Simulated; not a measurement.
## WS2 monolayer (2H): vibrational entropy S against temperature, fitted and tested on a withheld row

System: WS2 monolayer (2H), 1 W and 2 S in the cell. Cell as run: a = 3.146, b = 3.146, c = 30.000 Å, angles 90.0, 90.0, 120.0°, 3 atoms. From the study “Lattice dynamics of WS2 monolayer (2H)”.

Method: DFT PBEsol, scalar-relativistic, plane waves, PAW. Settings shared by all rows: cutoff 420 eV, 12×12×1 k-mesh, 6×6×1 q-mesh, fixed occupations. Values taken over the cell's volume include its vacuum. The program's warnings: phonon interpolation lacks quadrupole term. Without the field, the optical modes at Γ span 295 to 438 cm⁻¹. In a sheet or slab the interpolated bending branch near Γ is rough, since the rotational sum rule isn't imposed. Spin-orbit coupling is left out, which can matter for the heavy elements here. The starting cell was built on a prototype and not taken from a measurement. These are harmonic frequencies at zero temperature: anharmonic shifts, linewidths and thermal expansion are left out.

Harmonic thermodynamic functions per atom, from the density of states. Interpolated from a 6×6×1 q mesh.

The table, with one value held back:

| temperature (K) | vibrational entropy S (J/mol-atom/K) |
| --- | --- |
| 0 | 0.00 |
| 100 | 5.90 |
| 200 | 15.10 |
| 300 | 22.99 |
| 400 | 29.30 |
| 500 | ? |
| 600 | 38.76 |
| 700 | 42.46 |
| 800 | 45.70 |
| 900 | 48.57 |
| 1000 | 51.15 |

**Question.** Choose a law, fit it, and give the withheld vibrational entropy S (temperature = 500 K).

**Law.** At high temperature the harmonic entropy is S = 3R [ln(T/θ₀) + 1] + b/T², with kθ₀ the geometric mean of ħω, so S − 3R ln T is a straight line in 1/T² (3R = 24.943 J/(mol K), T in K). Only rows from 300 K up are used. In symbols, S − 3R ln T = c0 + c1 (10⁴/T²), with vibrational entropy S in J/mol-atom/K.

**Fit.** Least squares on 7 rows: the means are 0.0371096 for 10⁴/T² and -120.639 for S − 3R ln T; the sums about the means are Sxx = 0.00829651 and Sxy = 0.153582. So c1 = Sxy/Sxx = 18.5117 and c0 = -120.639 − c1 × 0.0371096 = -121.326.

| temperature (K) | 10⁴/T² | S − 3R ln T | computed | fit | computed − fit |
| --- | --- | --- | --- | --- | --- |
| 300 | 0.11111 | -119.2817 | 22.99 | 23.003 | -0.013 |
| 400 | 0.0625 | -120.1475 | 29.30 | 29.278 | 0.022 |
| 600 | 0.027778 | -120.8012 | 38.76 | 38.749 | 0.011 |
| 700 | 0.020408 | -120.9462 | 42.46 | 42.458 | 0.002 |
| 800 | 0.015625 | -121.0369 | 45.70 | 45.700 | 0.000 |
| 900 | 0.012346 | -121.1049 | 48.57 | 48.577 | -0.007 |
| 1000 | 0.01 | -121.1529 | 51.15 | 51.162 | -0.012 |

The intercept is 3R (1 − ln θ₀), so θ₀ = exp(1 − c0/3R) = 352 K, or 245 cm⁻¹.

**Prediction.** At temperature = 500 K, 10⁴/T² = 0.04, the fit gives S − 3R ln T = -120.5855, so the law predicts 34.428 J/mol-atom/K. The computed value is 34.45 J/mol-atom/K, 0.022 above the prediction (0.1 % of it). The row lies between fitted rows, so this is an interpolation.

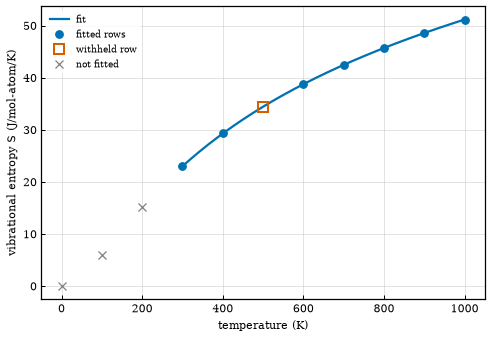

The rows, the fitted law and the withheld row.

Run time: 3.7 min on 8 threads of Arm Neoverse V1, shared host (DFPT phonons, PBEsol, WS2, 3 atoms, k-mesh 12×12×1, cutoff 420 eV, q-mesh 6×6×1).

[Hosts, paths, dates, database ids (printed as entryN), source tags and the programs' standing remarks are cut or masked in the printed files.]
